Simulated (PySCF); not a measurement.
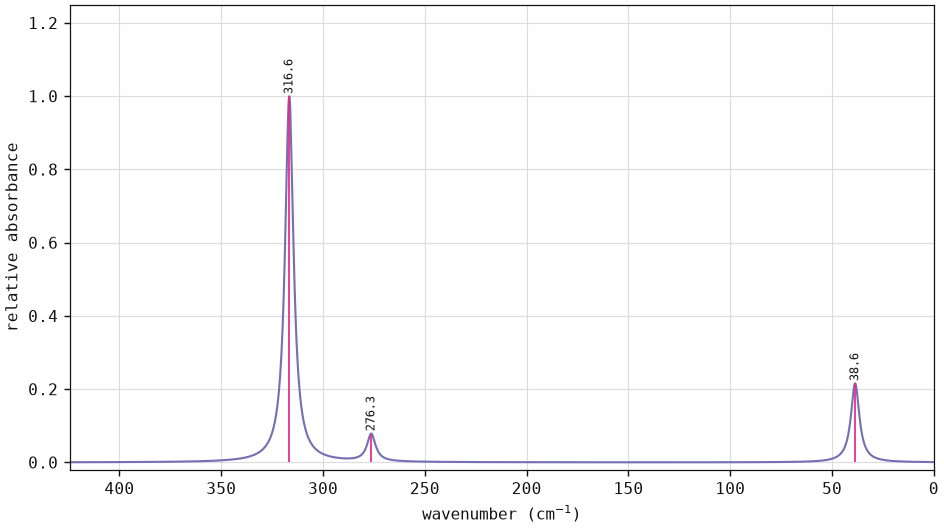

Unscaled harmonic wavenumbers and double-harmonic intensities, PBE0/def2-TZVP (ECP), PySCF, isolated molecule. Structures are the lowest points that the searches found. Degenerate modes count as one line, with their intensities summed. Lorentzian lines of 5 cm⁻¹ full width. Close modes add up in the curve.

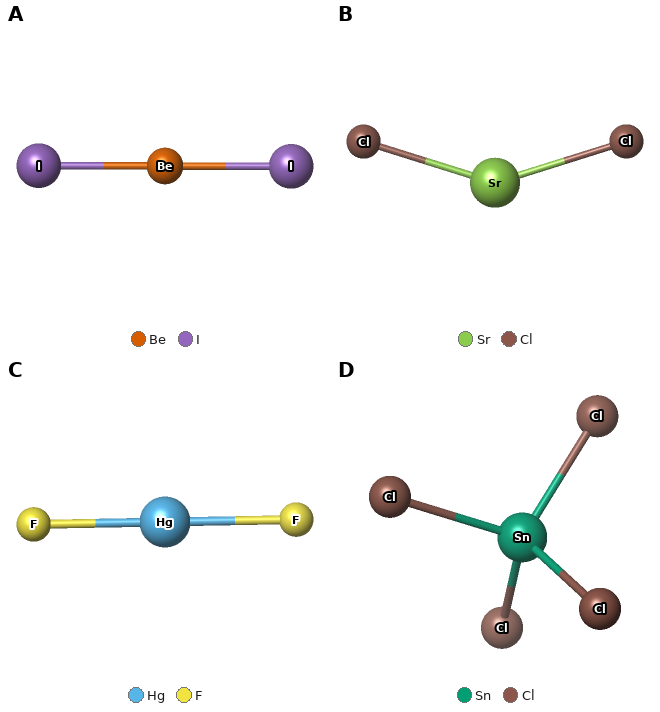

Whose IR spectrum is this? Choose among the lettered structures.

Answer. Structure B, SrCl₂, singlet. It has its most intense lines at 316.6, 38.6 and 276.3 cm⁻¹.

Cost: 4 of the runs behind this (PySCF; inputs of 3 to 5 atoms) took 14 to 63 s of wall time each, on 2 to 4 threads of various Arm Neoverse processors. The hosts were shared with other jobs, which can slow a run.
